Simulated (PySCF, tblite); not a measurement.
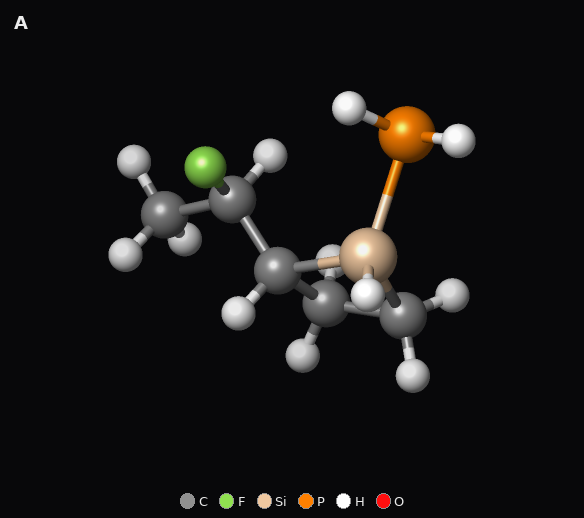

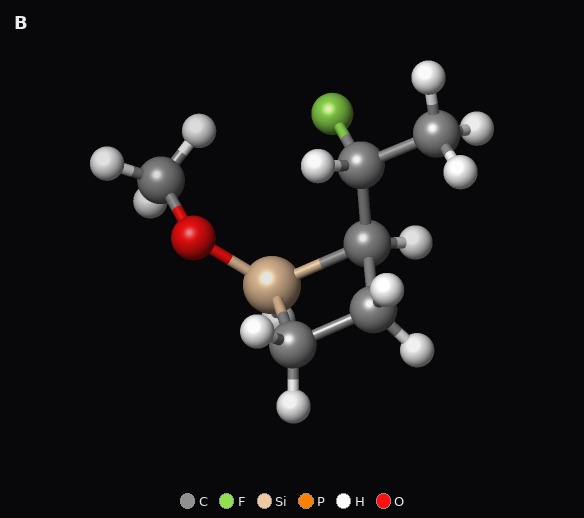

Two related species, optimised with GFN2-xTB; properties computed with PySCF 2.14.0. Both: charge 0, singlet.

What are A and B?

A is C5H12FPSi (C[C@@H](F)[C@H]1CC[Si@H]1P), B is C6H13FOSi (CO[Si@@H]1CC[C@@H]1[C@@H](C)F).

Compare them. With PBE0/pcSseg-1: dipole moment (D), HOMO–LUMO gap (eV), HOMO energy (Kohn–Sham orbital) (eV), shielding of Si (ppm), Hirshfeld charge of Si (e), IAO charge of Si (e). With GFN2-xTB: mean Si–C length (Å), mean Si–H length (Å).

```csv
quantity,A,B
dipole moment (D),1.52,0.56
HOMO–LUMO gap (eV),7.61,8.20
HOMO energy (Kohn–Sham orbital) (eV),−7.46,−7.35
shielding of Si (ppm),354.9,353.1
Hirshfeld charge of Si (e),0.31,0.42
IAO charge of Si (e),0.70,1.12
mean Si–C length (Å),1.921,1.912
mean Si–H length (Å),1.470,1.464
```

Each is one conformer, and GFN2-xTB frequency runs at these geometries show minima.

The geometry is semi-empirical. Around P, Si such bond lengths and angles can be off by a tenth of an ångström or more and by several degrees, and values that hang on the shape move with them.

Wall-clock times with 20 to 22 atoms in the input: PBE0/pcSseg-1 NMR shielding in PySCF (2 runs), 72 to 88 s each. They ran on one thread of Arm Neoverse N1. The hosts were shared with other jobs.
